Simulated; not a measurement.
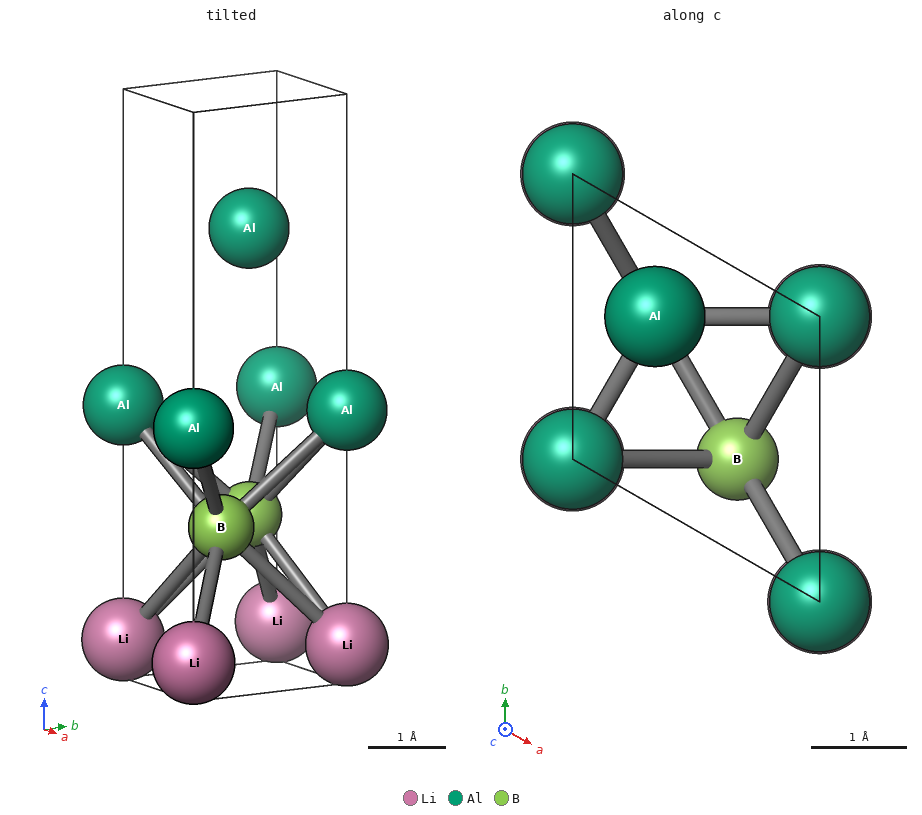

Ball-and-stick drawing of the structure, looking slightly off an axis and along the c axis. The lines enclose the conventional unit cell; boundary atoms appear with their images.

LiAl₂B₂, space group P3m1 (No. 156), a = 3.003 Å, b = 3.003 Å, c = 7.778 Å, α = 90.00°, β = 90.00°, γ = 120.00°. The initial geometry was a structure type filled with these elements by a generator (whether the compound takes this form wasn't checked). Earlier steps of the study may have refined or changed the cell and positions. A calculation with the program used it as input.

This one geometry was computed with an electronic-structure code (DFT, plane waves, PAW) at three levels of theory: PBE, PBEsol and r2SCAN.

Which level gives the highest pressure at this volume, and what does that say about its equilibrium volume?

Highest: PBE (0.0 GPa), which points to the largest equilibrium volume. Lowest, with the smallest volume: PBEsol (-1.5 GPa) and r2SCAN (-1.7 GPa). Levels within 0.5 GPa of each other can't be told apart.

How does the band gap change with the level of theory?

All levels give a metal.

Collect the results in a table.

| level | cutoff (eV) | k-mesh of the run's cell | gap (eV) | pressure (GPa) |
| --- | --- | --- | --- | --- |
| PBE | 420 | 12×12×6 | metal | 0.0 |
| PBEsol | 420 | 12×12×6 | metal | -1.5 |
| r2SCAN | 500 | 12×12×6 | metal | -1.7 |

Gaps are taken on the k-mesh, the band path or extra points of each run.

Wall-clock times with 5 atoms in the input: PBE single point, 56 s; PBEsol single point, 56 s; r2SCAN single point, 76 s. They ran on one thread of Intel Xeon 6975P-C (Granite Rapids). Launch command: `dft run input.yaml --threads 1 --pin off --max-ram 2048MiB --backend cpu --events-out ev --progress --plain --runs-dir out`. Each time covers all that its run computed. The hosts were shared, and the program was a development build.
